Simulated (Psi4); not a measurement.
**Single-point calculation of CsI**

- system: CsI
- method: CEPA(3)/def2-SVP, RHF, core potentials def2 (Psi4 1.11)

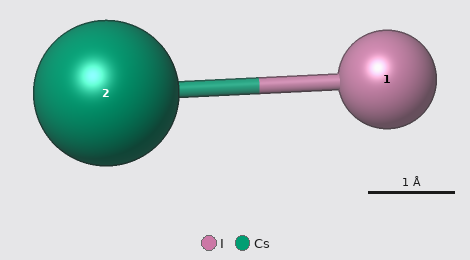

Figure 1. The structure as given in the input (ball-and-stick view, seen at an oblique angle; atoms are numbered from 1 in the order of the input). Sticks mark near contacts. Bond lengths as drawn: Cs–I 3.32 Å.

**Input (job.dat)**
```
memory 1600 MB

molecule {
  I      0.000000     0.000000     0.000000
  Cs     0.000000     0.000000     3.315192
}

set globals {
  reference       rhf
  scf_type        pk
  num_frozen_docc 4
  puream          false
}

result = energy("cepa(3)/def2-SVP")
print_variables()
```

Run on 1 thread of Intel Xeon (Granite Rapids), 96 GiB of memory available, shared host.

Launched with:
```bash
psi4 -i job.dat -o job.out -n 1
```

**Output**
```
Psi4 1.11 release

   => Loading Basis Set <=

    Name: DEF2-SVP
    Role: ORBITAL
    Keyword: BASIS

    !!!  WARNING: ECP capability is in beta. Please check occupations closely.  !!!

         ---------------------------------------------------------
                                   SCF
                              RHF Reference
                        1 Threads,   1525 MiB Core
         ---------------------------------------------------------

  ==> Geometry <==

    Molecular point group: c2v
    Full point group: C_inf_v

    Geometry (in Angstrom), charge = 0, multiplicity = 1:

       Center              X                  Y                   Z               Mass
    ------------   -----------------  -----------------  -----------------  -----------------
         I            0.000000000000     0.000000000000    -1.695882453409   126.904471900000
         CS           0.000000000000     0.000000000000     1.619309546591   132.905451961000

  Running in c2v symmetry.

  Rotational constants: A = ************  B =      0.02363  C =      0.02363 [cm^-1]
  Rotational constants: A = ************  B =    708.33033  C =    708.33033 [MHz]
  Nuclear repulsion =   35.914925108636247

  Charge       = 0
  Multiplicity = 1
  Electrons    = 34
  Nalpha       = 17
  Nbeta        = 17

  ==> Algorithm <==

  SCF Algorithm Type is PK.
  DIIS enabled.
  MOM disabled.
  Fractional occupation disabled.
  Guess Type is SAD.
  Energy threshold   = 1.00e-08
  Density threshold  = 1.00e-08
  Integral threshold = 1.00e-12

  ==> Primary Basis <==

  Basis Set: DEF2-SVP
    Blend: DEF2-SVP
    Number of shells: 20
    Number of basis functions: 54
    Number of Cartesian functions: 54
    Spherical Harmonics?: false
    Max angular momentum: 2

  Core potential: DEF2-SVP
    Number of shells: 8
    Number of ECP primitives: 39
    Number of ECP core electrons: 74
    Max angular momentum: 3

  ==> Integral Setup <==

  Using in-core PK algorithm.
   Calculation information:
      Number of atoms:                   2
      Number of AO shells:              20
      Number of primitives:             38
      Number of atomic orbitals:        54
      Number of basis functions:        54

      Integral cutoff                 1.00e-12
      Number of threads:                 1

  Performing in-core PK
  Using 2206710 doubles for integral storage.
  We computed 21513 shell quartets total.
  Whereas there are 22155 unique shell quartets.

  ==> DiskJK: Disk-Based J/K Matrices <==

    J tasked:                  Yes
    K tasked:                  Yes
    wK tasked:                  No
    Memory [MiB]:             1144
    Schwarz Cutoff:          1E-12

  Minimum eigenvalue in the overlap matrix is 1.6715834536E-03.
  Reciprocal condition number of the overlap matrix is 2.8461062412E-04.
    Using symmetric orthogonalization.

  ==> Pre-Iterations <==

  SCF Guess: Superposition of Atomic Densities via on-the-fly atomic UHF (no occupation information).

   -------------------------
    Irrep   Nso     Nmo
   -------------------------
     A1        28      28
     A2         4       4
     B1        11      11
     B2        11      11
   -------------------------
    Total      54      54
   -------------------------

  ==> Iterations <==

                        Total Energy        Delta E     RMS |[F,P]|

   @RHF iter SAD:  -312.54041466845035   -3.12540e+02   0.00000e+00
   @RHF iter   1:  -316.42032615384630   -3.87991e+00   1.63724e-02 DIIS/ADIIS
   @RHF iter   2:  -316.58070081317140   -1.60375e-01   7.77238e-03 DIIS/ADIIS
   @RHF iter   3:  -316.60384054852028   -2.31397e-02   5.61654e-04 DIIS/ADIIS
   @RHF iter   4:  -316.60429581293420   -4.55264e-04   1.45954e-04 DIIS/ADIIS
   @RHF iter   5:  -316.60435105034941   -5.52374e-05   3.62013e-05 DIIS
   @RHF iter   6:  -316.60435582101474   -4.77067e-06   1.25916e-05 DIIS
   @RHF iter   7:  -316.60435639507529   -5.74061e-07   2.30407e-06 DIIS
   @RHF iter   8:  -316.60435641116396   -1.60887e-08   2.13520e-07 DIIS
   @RHF iter   9:  -316.60435641128316   -1.19201e-10   4.07252e-08 DIIS
   @RHF iter  10:  -316.60435641128754   -4.37694e-12   5.49222e-09 DIIS
  Energy and wave function converged.

  ==> Post-Iterations <==

    Orbital Energies [Eh]
    ---------------------

    Doubly Occupied:

       1A1    -7.613156     2A1    -5.462042     1B2    -5.461317
       1B1    -5.461317     3A1    -2.155942     2B2    -2.155602
       2B1    -2.155602     1A2    -2.154966     4A1    -2.154966
       5A1    -1.323158     6A1    -0.771070     3B1    -0.689058
       3B2    -0.689058     7A1    -0.677224     8A1    -0.283698
       4B1    -0.276808     4B2    -0.276808

    Virtual:

       9A1    -0.010881     5B1     0.022283     5B2     0.022283
      10A1     0.039418    11A1     0.050725    12A1     0.072659
       2A2     0.072659     6B1     0.102326     6B2     0.102326
      13A1     0.114583    14A1     0.169363     3A2     0.238101
      15A1     0.238101     7B2     0.240170     7B1     0.240170
      16A1     0.252824     8B2     0.366090     8B1     0.366090
      17A1     0.433240    18A1     0.484887    19A1     0.549634
      20A1     0.688951     9B2     0.698288     9B1     0.698288
       4A2     0.720268    21A1     0.720268    10B1     0.754046
      10B2     0.754046    22A1     0.979621    23A1     1.402617
      24A1     1.868968    25A1    14.894832    11B2    19.350587
      11B1    19.350587    26A1    19.462219    27A1    20.696097
      28A1    61.897856

    Final Occupation by Irrep:
             A1    A2    B1    B2
    DOCC [     8,    1,    4,    4 ]
    NA   [     8,    1,    4,    4 ]
    NB   [     8,    1,    4,    4 ]

  @RHF Final Energy:  -316.60435641128754

   => Energetics <=

    Nuclear Repulsion Energy =             35.9149251086362469
    One-Electron Energy =                -625.5149846360070569
    Two-Electron Energy =                 272.9957031160832912
    Total Energy =                       -316.6043564112875401

Computation Completed

Properties will be evaluated at   0.000000,   0.000000,   0.000000 [a0]

Properties computed using the SCF density matrix

 Multipole Moments:

 ------------------------------------------------------------------------------------
     Multipole            Electronic (a.u.)      Nuclear  (a.u.)        Total (a.u.)
 ------------------------------------------------------------------------------------

 L = 1.  Multiply by 2.5417464519 to convert [e a0] to [Debye]
 Dipole X            :          0.0000000            0.0000000            0.0000000
 Dipole Y            :          0.0000000            0.0000000            0.0000000
 Dipole Z            :         57.4136948          -52.5783704            4.8353243
 Magnitude           :                                                    4.8353243

 ------------------------------------------------------------------------------------

	total time  =          1 seconds =       0.02 minutes
 MINTS: Wrapper to libmints.

   Calculation information:
      Number of threads:                 1
      Number of atoms:                   2
      Number of AO shells:              20
      Number of SO shells:              20
      Number of primitives:             38
      Number of atomic orbitals:        54
      Number of basis functions:        54

      Number of irreps:                  4
      Integral cutoff                 1.00e-12
      Number of functions per irrep: [  28    4   11   11 ]

 OEINTS: Overlap, kinetic, potential, dipole, and quadrupole integrals
         stored in file 35.

      Computing two-electron integrals...done
      Computed 278777 non-zero two-electron integrals.
        Stored in file 33.

        ==> Transform all two-electron integrals <==

	Presorting SO-basis two-electron integrals.
	Sorting File: SO Ints (nn|nn) nbuckets = 1
	Constructing frozen core operators
	Starting first half-transformation.
	Sorting half-transformed integrals.
	First half integral transformation complete.
	Starting second half-transformation.
	Two-electron integral transformation complete.

	total time  =          0 seconds =       0.00 minutes

        **********************************************************
        *                                                        *
        *                   CCSD Integral Sort                   *
        *                                                        *
        **********************************************************

        CC integral sort will use                     22.62 mb

        Number of (ab|cd) temporary files:                2
        Number of (ab|ci) temporary files:                3
        Starting temporary file number:                 270

        Initial sort........done.

        Sort (IJ|KL)........done.
        Sort (IJ|KA) 1/2....done.
        Sort (IJ|KA) 2/2....done.
        Sort (IA|JB)........done.
        Sort (IJ|AB)........done.
        Sort (IA|BC) 1/3....done.
        Sort (IA|BC) 2/3....done.
        Sort (IA|BC) 3/3....done.
        Sort (AB|CD) 1/2....done.
        Sort (AB|CD) 2/2....done.

	total time  =          0 seconds =       0.00 minutes

        *******************************************************
        *                                                     *
        *                       CEPA(3)                       *
        *        Coupled Electron Pair Approximation          *
        *                                                     *
        *                                                     *
        *******************************************************

  ==> Input parameters <==

        Freeze core orbitals?                 yes
        Use frozen natural orbitals?           no
        r_convergence:                  1.000e-07
        e_convergence:                  1.000e-06
        Number of DIIS vectors:                 8
        Number of frozen core orbitals:         4
        Number of active occupied orbitals:    13
        Number of active virtual orbitals:     37
        Number of frozen virtual orbitals:      0

  ==> Memory <==

        available memory =                           1525.88 mb
        minimum memory requirements for QCISD =         5.33 mb
        (T) algorithm:                                  4.24 mb (low-memory)
        memory requirements for QCISD(T) =              4.24 mb

  ==> Define tiling <==

        v(ab,cd) diagrams will be evaluated in   1 blocks.
        v(ab,ci) diagrams will be evaluated in   1 blocks over ov2.
        v(ab,ci) diagrams will be evaluated in   1 blocks over ov.

  Allocate cpu memory (    10.35 mb).....done.
  Initialize cpu memory..................done.

  Begin CEPA(3) iterations

   Iter  DIIS          Energy       d(Energy)          |d(T)|     time
      0   0 1   -0.1608205539   -0.1608205539    0.2289058008        0
      1   1 1   -0.1669717310   -0.0061511771    0.0344159241        0
      2   2 1   -0.1701526773   -0.0031809463    0.0111983947        0
      3   3 1   -0.1705314196   -0.0003787423    0.0045578730        0
      4   4 1   -0.1705216291    0.0000097906    0.0019185108        0
      5   5 1   -0.1705206237    0.0000010054    0.0008799023        0
      6   6 1   -0.1705251128   -0.0000044891    0.0003278545        0
      7   7 1   -0.1705245515    0.0000005613    0.0001103445        0
      8   8 1   -0.1705243969    0.0000001545    0.0000391131        0
      9   8 2   -0.1705246941   -0.0000002971    0.0000115663        0
     10   8 3   -0.1705245516    0.0000001425    0.0000033967        0
     11   8 4   -0.1705245781   -0.0000000265    0.0000010741        0
     12   8 5   -0.1705245777    0.0000000004    0.0000003268        1
     13   8 6   -0.1705245799   -0.0000000022    0.0000001201        0
     14   8 7   -0.1705245816   -0.0000000018    0.0000000397        0

  CEPA(3) iterations converged!

        OS SCS-MP2 correlation energy:          -0.133195575300
        SS SCS-MP2 correlation energy:          -0.016608080376
        SCS-MP2 correlation energy:             -0.149803655676
      * SCS-MP2 total energy:                 -316.754160066963

        OS MP2 correlation energy:              -0.110996312750
        SS MP2 correlation energy:              -0.049824241128
        MP2 correlation energy:                 -0.160820553877
      * MP2 total energy:                     -316.765176965165

        OS CEPA(3) correlation energy:          -0.122312777825
        SS CEPA(3) correlation energy:          -0.048211803819
        CEPA(3) correlation energy:             -0.170524581644
      * CEPA(3) total energy:                 -316.774880992932

  Total time for CEPA(3) iterations:       0.56 s (user)
                                        0.28 s (system)
                                           1 s (total)

  Time per iteration:                   0.04 s (user)
                                        0.02 s (system)
                                        0.07 s (total)

	total time  =          1 seconds =       0.02 minutes

  Variable Map:
  ----------------------------------------------------------------------------
  "CEPA(3) CORRELATION ENERGY"               =>      -0.170524581644
  "CEPA(3) DOUBLES ENERGY"                   =>      -0.170524581644
  "CEPA(3) OPPOSITE-SPIN CORRELATION ENERGY" =>      -0.122312777825
  "CEPA(3) SAME-SPIN CORRELATION ENERGY"     =>      -0.048211803819
  "CEPA(3) SINGLES ENERGY"                   =>       0.000000000000
  "CEPA(3) TOTAL ENERGY"                     =>    -316.774880992932
  "CURRENT CORRELATION ENERGY"               =>      -0.170524581644
  "CURRENT ENERGY"                           =>    -316.774880992932
  "CURRENT REFERENCE ENERGY"                 =>    -316.604356411288
  "DD SOLVATION ENERGY"                      =>       0.000000000000
  "HF KINETIC ENERGY"                        =>     119.361018048240
  "HF POTENTIAL ENERGY"                      =>    -435.965374459527
  "HF TOTAL ENERGY"                          =>    -316.604356411288
  "HF VIRIAL RATIO"                          =>       3.652493767130
  "MP2 CORRELATION ENERGY"                   =>      -0.160820553877
  "MP2 DOUBLES ENERGY"                       =>      -0.160820553877
  "MP2 OPPOSITE-SPIN CORRELATION ENERGY"     =>      -0.110996312750
  "MP2 SAME-SPIN CORRELATION ENERGY"         =>      -0.049824241128
  "MP2 SINGLES ENERGY"                       =>       0.000000000000
  "MP2 TOTAL ENERGY"                         =>    -316.765176965165
  "NUCLEAR REPULSION ENERGY"                 =>      35.914925108636
  "ONE-ELECTRON ENERGY"                      =>    -625.514984636007
  "PCM POLARIZATION ENERGY"                  =>       0.000000000000
  "PE ENERGY"                                =>       0.000000000000
  "SCF ITERATION ENERGY"                     =>    -316.604356411288
  "SCF ITERATIONS"                           =>      10.000000000000
  "SCF TOTAL ENERGY"                         =>    -316.604356411288
  "TWO-ELECTRON ENERGY"                      =>     272.995703116083

  Array Variable Map:
  ----------------------------------------------------------------------------
  "CURRENT DIPOLE"                           =>       0.000000000000 ... 4.835324315562 1 by 3
  "SCF DIPOLE"                               =>       0.000000000000 ... 4.835324315562 1 by 3
  "SCF TOTAL ENERGIES"                       =>    -312.540414668450 ... -316.604356411288 1 by 11

    Psi4 run time: 0:00:01.91
```

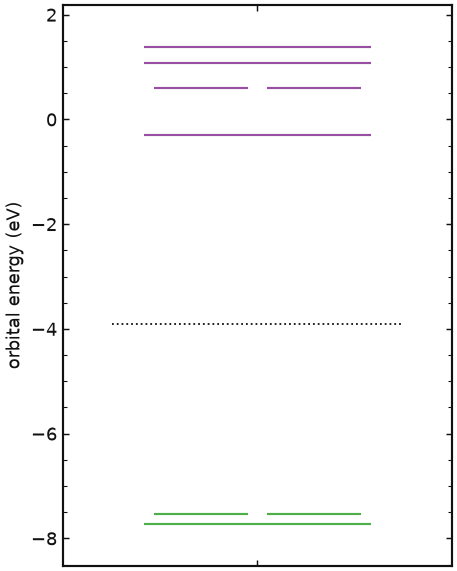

Figure 2. Orbital energies near the frontier (SCF reference); the dotted line parts filled from empty levels, and levels within 0.02 eV of each other stand side by side. Highest filled −7.53 eV, lowest empty −0.30 eV, 7.23 eV apart.

**Key numbers**

| quantity | value |
| --- | --- |
| outcome | converged |
| total energy | −316.774881 hartree |
| SCF energy | −316.604356 hartree |
| MP2 energy | −316.765177 hartree |
| correlation energy | −0.170525 hartree |
| basis functions | 54 |
| HOMO of the SCF reference | −7.53 eV |
| LUMO of the SCF reference | −0.30 eV |
| wall time | 3.3 s |
| peak memory | 0.2 GiB |

**Remarks**

Settings chosen away from the usual ones: puream set to false.
